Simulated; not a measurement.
CH₆BCl: several calculations on one system

### Relaxation

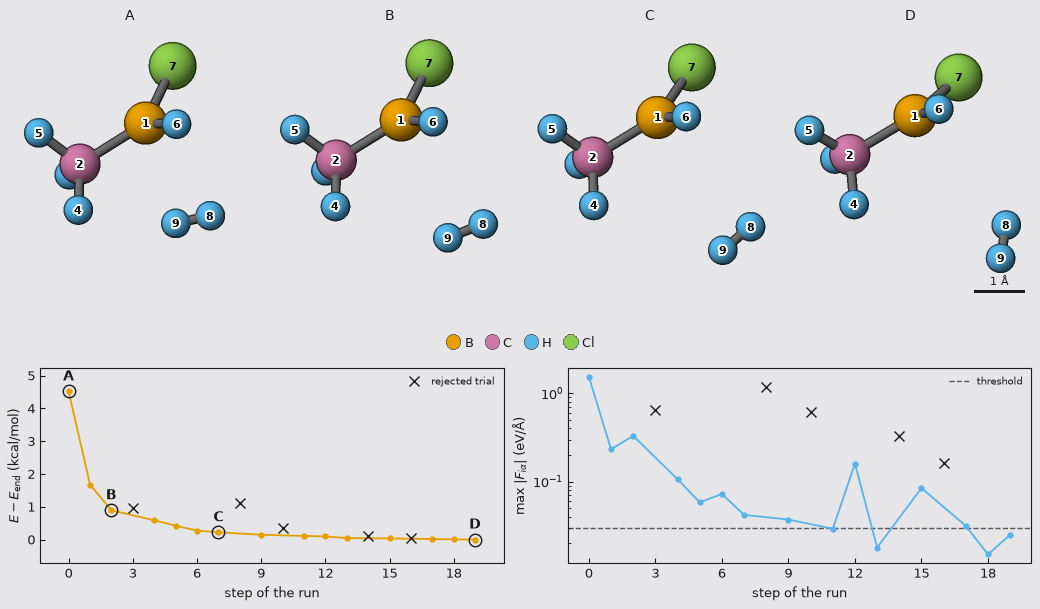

Frames of a relaxation of CH₆BCl, marked on the history of the run. A ball-and-stick model, seen face on.

The run was meant to prepare an end point of a later path (reaction) calculation, from a guessed geometry; whether the relaxed structure still is that end point isn't judged here.

Level of theory: RKS B3LYP-D4/def2-SVP. Settings: no spin polarisation; force threshold 0.03 eV/Å; at most 50 steps.

Question: What happens along the run?

Answer: Over 14 accepted moves (19 points after the start) the energy falls by 4.52 kcal/mol. The largest force component goes from 1.6 to 0.025 eV/Å. The line search rejected the trial steps at points 3, 8, 10, 14, 16 of the run, counted from 0. The forces were under the threshold at step 11 (counted from 0), but the run went on from there. An H atom moves most after the best rigid fit: 1.15 Å. Largest moves by element: H 1.15 Å, C 0.29 Å, B 0.27 Å, Cl 0.27 Å. Near-neighbour distances that change, for instance: H–H 0.718 → 0.762 Å, B–C 1.583 → 1.556 Å, B–H 1.200 → 1.205 Å, C–H 1.101 → 1.105 Å. Among the angles between lasting bonds that change: B–C–H 113.1° → 109.4°, H–C–H 106.4° → 108.9°, B–C–H 106.6° → 108.6°. Among other motions, groups turn about B–C by about 25°. Cost: 110 s on 1 thread of AMD EPYC 7571, with other jobs on the host, peak memory 0.15 GiB. From step 0 to 2: an H atom moves most (0.39 Å), energy −3.62 kcal/mol. From step 2 to 7: an H atom moves most (0.39 Å), energy −0.67 kcal/mol. From step 7 to 19: an H atom moves most (0.39 Å), energy −0.22 kcal/mol.

Limits of the set-up: the start holds two separate molecules, 2.2 Å apart at their closest, whose relative position is a soft coordinate.

### Relaxation

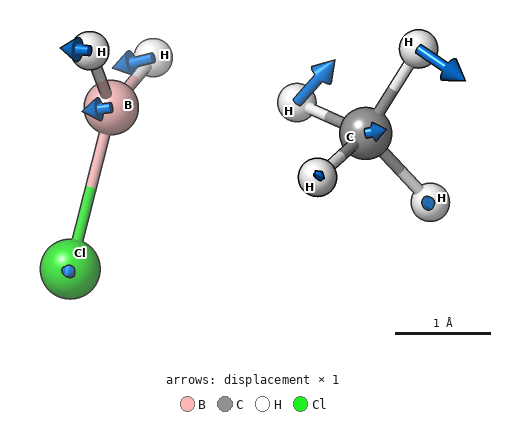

A relaxation of CH6BCl. The starting structure is drawn; blue arrows show the displacements, at their true length. The two geometries are superimposed by the best rigid fit.

A ball-and-stick model, seen at a tilt.

The run was meant to prepare an end point of a later path (reaction) calculation, from a guessed geometry; whether the relaxed structure still is that end point isn't judged here.

These are results of RKS B3LYP-D4/def2-SVP, not measurements. Set-up: no spin polarisation; force threshold 0.03 eV/Å; at most 50 steps.

Q: Atoms of which element are displaced furthest, and by how much?

A: Hydrogen: up to 0.66 Å, against 0.35 Å for boron.

Q: What did the optimiser do to the structure, and how much energy did it gain?

A: The largest moves after the best rigid fit, 0.66 Å, are those of H atoms. By element the largest moves are H 0.66 Å, B 0.35 Å, C 0.24 Å, Cl 0.14 Å. Near-neighbour distances that change, for instance: B–Cl 1.756 → 1.748 Å, C–H 1.108 → 1.100 Å, B–H 1.194 → 1.200 Å. After 14 accepted moves (17 points after the start) the energy has fallen by 12.2 kJ/mol. The largest force component goes from 0.35 to 0.011 eV/Å. The line search rejected the trial steps at points 11, 13, 15 of the run, counted from 0. The forces were under the threshold at step 10 (counted from 0), but the run went on from there.

### Path

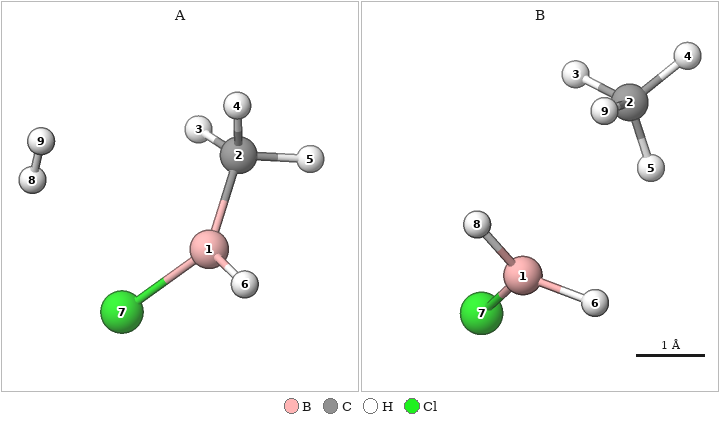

The two relaxed end points of a path for CH6BCl, made up at the start of CH4BCl and H₂. A ball-and-stick model, seen at a tilt.

Theory: RKS B3LYP-D4/def2-SVP.

Settings: 5 movable images; climbing image; force threshold 0.03 eV/Å; iteration limit 46.

Start:
```xyz
9

B     0.0032    0.3887    0.3433
C    -0.0359    0.5029    1.8944
H    -1.0297    0.3763    2.3464
H     0.6628   -0.2319    2.3342
H     0.3672    1.4915    2.1860
H     1.0301    0.4538   -0.2837
Cl   -1.4658    0.1710   -0.6115
H    -0.4849   -2.6734    0.2922
H     0.0224   -3.0509    0.7166
```

End:
```xyz
9

B    -0.2067   -0.6377   -0.8141
C     0.0698   -0.0841    2.5052
H    -0.9764   -0.1633    2.8334
H     0.7339   -0.0673    3.3814
H     0.2013    0.8403    1.9265
H     0.9225   -0.2531   -0.9453
Cl   -1.4977    0.5358   -0.9209
H    -0.4987   -1.7874   -0.6299
H     0.3214   -0.9551    1.8817
```

> Predict the minimum-energy path and its barrier.

The highest point, image 3, lies 111.9 kJ/mol above the start and 125.4 kJ/mol above the end; the end is at −13.5 kJ/mol relative to the start. Breaking: B1–C2 (1.56 → 1.77 at the top → 3.38 Å), H8–H9 (0.76 → 1.10 at the top → 2.77 Å). Forming: B1–H8 (3.10 → 1.30 at the top → 1.20 Å), C2–H9 (3.74 → 1.45 at the top → 1.10 Å). The band converged in 22 iterations, with a climbing image at the top. At the top, the vibrational analysis gives one imaginary mode (1140i cm⁻¹), as a transition state must have.

Energies of the converged images:

```csv
image,path (Å),E (kJ/mol)
0,0.00,0.0
1,0.95,2.6
2,1.89,26.5
3,2.84,111.9
4,3.71,14.0
5,4.59,-11.2
6,5.47,-13.5
```

The geometry at the top of the path:

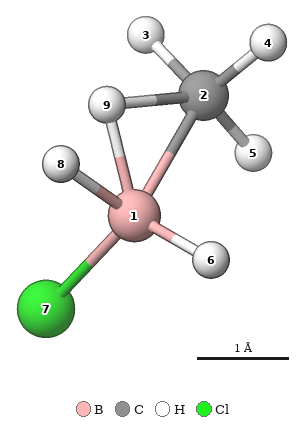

Limits of the set-up: the start holds two separate molecules, 3.1 Å apart at their closest, whose relative position is a soft coordinate.

The run took 9.3 min on 1 thread of AMD EPYC 7571, on a shared host, peak memory 0.18 GiB.
